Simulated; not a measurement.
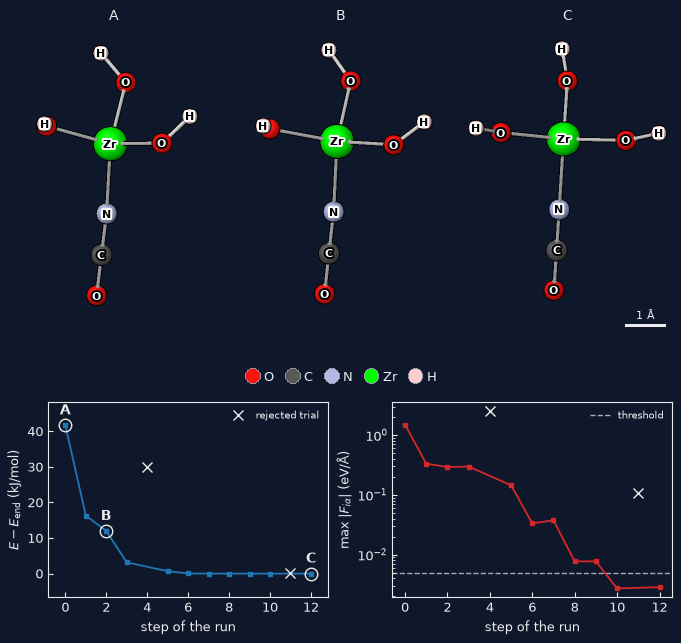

Frames of a relaxation of CH$_{3}$NO$_{4}$Zr, marked on the history of the run. The picture is a ball-and-stick view, seen from a free direction.

The start comes from GFN2-xTB.

Level of theory: RKS PBE0-D4/def2-TZVP. (force threshold 0.005 eV/Å; at most 150 steps)

Describe the path.

Answer. An H atom moves most after the best rigid fit: 0.61 Å. Largest moves by element: H 0.61 Å, O 0.34 Å, Zr 0.15 Å, N 0.15 Å, C 0.13 Å. Among the contacts that change: O–Zr 1.884 → 1.916 Å, H–O 0.967 → 0.952 Å, N–Zr 2.058 → 2.067 Å, C–N 1.190 → 1.198 Å. Bond angles that change, for instance: Zr–O–H 121.9° → 166.2°, O–Zr–O 104.2° → 110.2°, N–Zr–O 114.7° → 108.7°. After 10 accepted moves (12 points after the start) the energy has fallen by 41.6 kJ/mol. Largest force component: 1.5 eV/Å at the start, 0.0029 eV/Å at the end. The line search rejected the trial steps at points 4, 11 of the run, counted from 0. The forces were under the threshold at step 10 (counted from 0), but the run went on from there. From step 0 to 2: an H atom moves most (0.24 Å), energy −29.7 kJ/mol. From step 2 to 12: H atoms move most (0.39 Å), energy −12.0 kJ/mol.

```
step  E − E(0), kJ/mol  largest force component, eV/Å      note
   0              0.00                         1.4954          
   1            -25.33                         0.3337          
   2            -29.68                         0.2918          
   3            -38.48                         0.2983          
   4            -11.69                         2.5701  rejected
   5            -40.96                         0.1450          
   6            -41.61                         0.0334          
   7            -41.63                         0.0376          
   8            -41.64                         0.0077          
   9            -41.64                         0.0077          
  10            -41.64                         0.0027          
  11            -41.57                         0.1093  rejected
  12            -41.64                         0.0029
```

The PBE0-D4/def2-TZVP relaxation behind this (10 atoms in its input) needed 26 s (wall time) on 4 threads of AMD EPYC 9R45. Launch command: `dft run in.yaml --threads 4 --pin off --events-out ev --progress --plain --max-ram 11315MiB`. The host was shared, so the time is rough. The program was a development build.
